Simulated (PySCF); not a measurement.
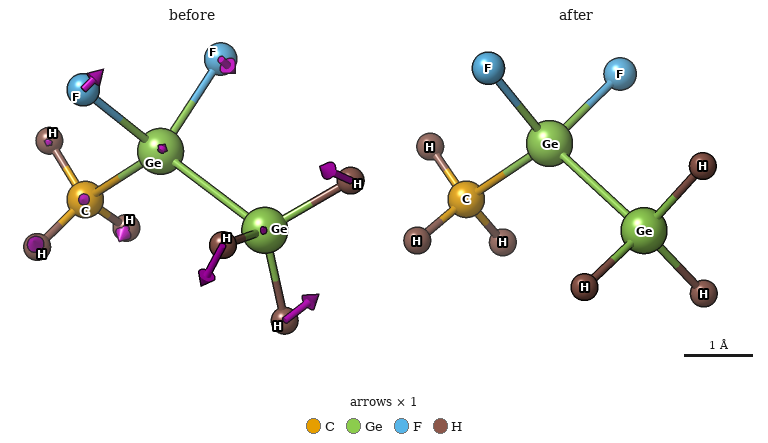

The structure of CH6F2Ge2 before (left) and after (right) a relaxation, at one scale. The purple arrows give the displacements, at their true length.

Style: ball-and-stick. Shown from a free direction.

The start comes from GFN2-xTB. Its atoms were then displaced at random by about 0.01 Å.

These are results of PBE0-D3(BJ)/def2-SVP geometry optimisation, gas phase (PySCF 2.14.0, density-fitted response routines), not measurements. 

> Describe what moved and what it gained.

Over 16 geometry steps the energy falls by 5.22 kcal/mol. The largest move after the best rigid fit is that of an H atom, 0.86 Å. By element the largest moves are H 0.86 Å, F 0.46 Å, C 0.17 Å, Ge 0.16 Å. Among the contacts that change: Ge–H 1.483 → 1.537 Å, C–Ge 1.983 → 1.930 Å, F–Ge 1.780 → 1.743 Å, C–H 1.069 → 1.099 Å. Among the angles between lasting bonds that change: C–Ge–Ge 129.2° → 122.2°, F–Ge–F 98.5° → 103.6°, C–Ge–F 103.8° → 107.4°. Among other motions, groups turn about Ge–Ge by about 45°.

The PBE0-D3(BJ)/def2-SVP geometry optimisation behind this (11 atoms in its input) took 3.6 min of wall time on one thread of Arm Neoverse V2, with a peak memory of 0.52 GiB. The host was shared with other jobs.
